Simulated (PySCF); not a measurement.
## Single-point calculation of BF2 (charge +1)

- system: BF2, charge +1, SMILES F[B+]F
- method: B3LYP/def2-TZVPP, RKS, dispersion D4 (PySCF 2.14.0)

The geometry was optimised with PBE0-D4/def2-TZVP.

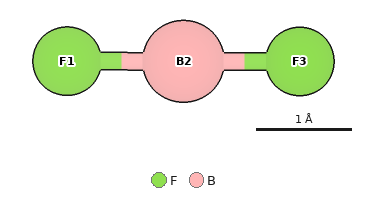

Fig. 1: The structure as given in the input (ball-and-stick view, seen on its broad side; atoms are numbered from 1 in the order of the input). Bond lengths as drawn: B–F 1.23 Å.

**Input (job.py)**
```python
from pyscf import gto, dft

molecule = gto.M(
    atom='F 0.288881 1.161426 0.281966; B -0.017351 0.011124 -0.013299; F -0.323357 -1.139358 -0.308636',
    max_memory=1860,
    charge=1,
    spin=0,
    basis='def2-tzvpp',
    verbose=3,
)

ks = dft.RKS(molecule)
ks.xc = 'b3lyp'
ks.grids.level = 5
ks.disp = 'd4'
ks.conv_tol = 1e-10
ks.kernel()
if not ks.converged:
    ks = ks.newton().run(ks.mo_coeff, ks.mo_occ)

energy = ks.e_tot
print('Final energy', energy)
```

Machine: 1 thread of Arm Neoverse V1, 24 GiB of memory available, shared host.

Command:
```bash
OMP_NUM_THREADS=1 python job.py
```

**What the program printed**
```
converged SCF energy = -224.356361746499
Final energy -224.3563617464987
```

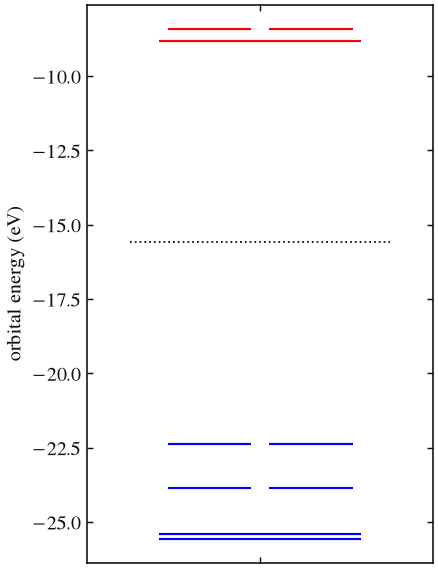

Fig. 2: Orbital energies near the frontier; the dotted line parts filled from empty levels, and levels within 0.02 eV of each other stand side by side. Highest filled −22.36 eV, lowest empty −8.83 eV, 13.53 eV apart.

**Summary**

```tsv
quantity	value
outcome	converged
total energy	−224.356362 hartree
dispersion energy	−0.001057 hartree
basis functions	93
HOMO	−22.36 eV
LUMO	−8.83 eV
wall time	8.4 s
peak memory	0.44 GiB
```

Further notes kept with the run: dipole of an ion depends on the origin.
